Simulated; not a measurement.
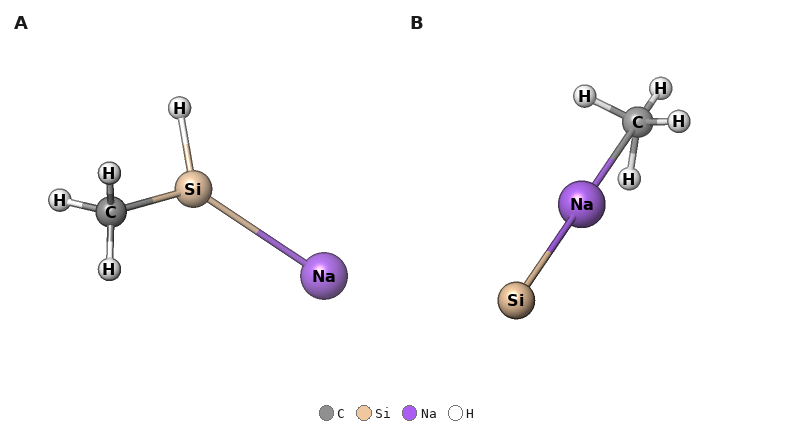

2 stationary structures of one formula. The species has charge +1 and is a spin singlet. Geometries: PBE0-D4/def2-TZVP. Electronic energies: PBE0-D4/def2-TZVPP, without zero-point energy. No frequency run is at hand to confirm each as a minimum. Each is one conformer, not always the lowest.

Which is lowest in energy, and by how much?

A is lowest (Cs); B lies 2.527 eV above it.

Give E(B) − E(A) in eV at these levels too: r2SCAN-D4/def2-TZVPP; PBE0-D4/def2-TZVPP; ωB97M-V/def2-TZVPP; B3LYP-D4/def2-TZVPP; PBE-D4/def2-TZVPP; RHF-CCSD(T) (frozen core)/def2-TZVPP; PBE0-D4/def2-TZVP.

```csv
level,E(B) − E(A) (eV)
r2SCAN-D4/def2-TZVPP,+2.711
PBE0-D4/def2-TZVPP,+2.527
ωB97M-V/def2-TZVPP,+2.319
B3LYP-D4/def2-TZVPP,+2.306
PBE-D4/def2-TZVPP,+2.490
RHF-CCSD(T) (frozen core)/def2-TZVPP,+2.166
PBE0-D4/def2-TZVP,+2.531
```

Run times: 14 timed runs behind this (inputs of 7 atoms) took 1.6 to 40 s of wall time each (median 3 s), on 2 threads of Arm Neoverse V2. The hosts were shared, so the times are rough. The program was a development build.
